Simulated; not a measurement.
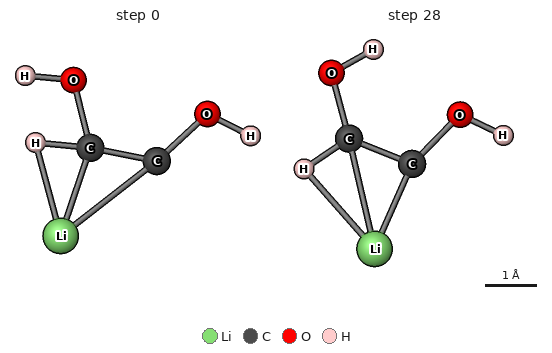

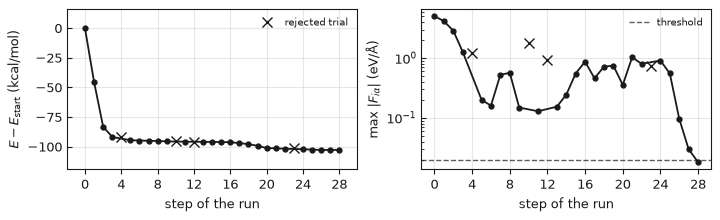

First and last geometry of a relaxation of C₂H₃LiO₂, with the history of the run. A ball-and-stick model, seen at a tilt.

The run was meant to prepare an end point of a later path (hydrogen shift) calculation, from a guessed geometry; whether the relaxed structure still is that end point isn't judged here.

Level of theory: RKS BHLYP/6-31G*. Settings: no spin polarisation; force threshold 0.02 eV/Å; at most 50 steps.

### What do the curves and the structures tell?

It converged. The energy falls by 102.7 kcal/mol in 24 accepted moves (28 points after the start). Largest force component: 5 eV/Å at the start, 0.018 eV/Å at the end. The line search rejected the trial steps at points 4, 10, 12, 23 of the run, counted from 0. The atom that moves furthest after the best rigid fit is an H atom (1.53 Å). By element the largest moves are H 1.53 Å, Li 0.79 Å, O 0.46 Å, C 0.42 Å. Among the contacts that change: C–Li 2.447 → 1.877 Å, C–Li 1.881 → 2.279 Å, H–Li 1.954 → 2.124 Å, C–O 1.405 → 1.367 Å. Among the angles between lasting bonds that change: C–C–H 174.3° → 123.3°, Li–C–C 97.4° → 55.4°, O–C–H 70.8° → 110.2°.

The BHLYP/6-31G* relaxation behind this (8 atoms in its input) took 1.9 min on one thread of Intel Xeon at 2.7 GHz, with a peak memory of 0.16 GiB. The command was `dft run input.yaml --threads 1 --pin off --max-ram 2048MiB --backend cpu --events-out ev --progress --plain --runs-dir out`. The host was shared, and the program was a development build.
